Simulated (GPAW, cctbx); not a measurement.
# Structure factors of MgO by PBE, LDA and r²SCAN

MgO in the hexagonal space group P6₃mc, with a = 3.315 Å and c = 5.121 Å. The same cell was run with PBE, LDA and r²SCAN in GPAW, and the bars show how far three structure factors of the conventional cell lie from those by PBE. The geometry is the one relaxed with PBE. Core electrons are frozen as in free atoms, for r²SCAN as in those by PBE.

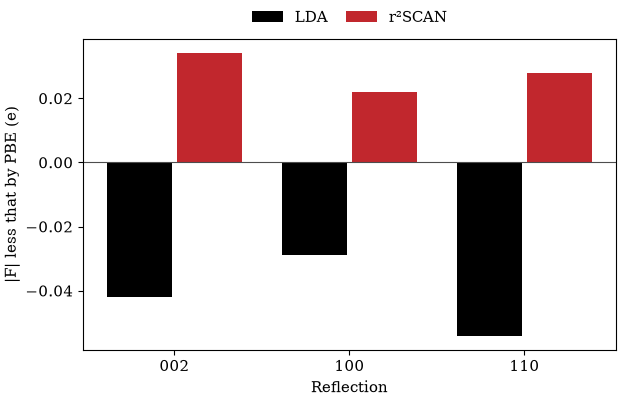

| functional | F(002) (e) | F(100) (e) | F(110) (e) |
| --- | --- | --- | --- |
| PBE | 23.345 | 15.620 | 23.063 |
| LDA | 23.303 | 15.591 | 23.009 |
| r²SCAN | 23.379 | 15.642 | 23.091 |

The largest difference is −0.054 e, by LDA on 110. For comparison, bonding itself changes |F| of 110 by 0.157 e with PBE, so the functional matters on that scale. MgO normally takes another structure (Fm3̄m).

Values given without a source come from calculations.

Wall times of the underlying runs (MgO), on shared hosts:

| program | run | level | atoms | k-mesh | cutoff | hardware | runs | wall time |
| --- | --- | --- | --- | --- | --- | --- | --- | --- |
| GPAW | SCF and density | PBE | 4 | 7×7×4 | 550 eV | 4 MPI ranks of Arm Neoverse N1 | 1 | 14 s |
| cctbx | structure factors | – | – | – | – | 1 thread of Arm Neoverse N1 | 3 | 0.42 to 0.46 s each |
| GPAW | SCF and density | LDA | 4 | 7×7×4 | 550 eV | 4 MPI ranks of Arm Neoverse N1 | 1 | 13 s |
| GPAW | SCF and density | r2SCAN | 4 | 7×7×4 | 550 eV | 4 MPI ranks of Arm Neoverse N1 | 1 | 29 s |

Each time is that of one step. Some steps read the files of earlier runs, which need not all be listed here.
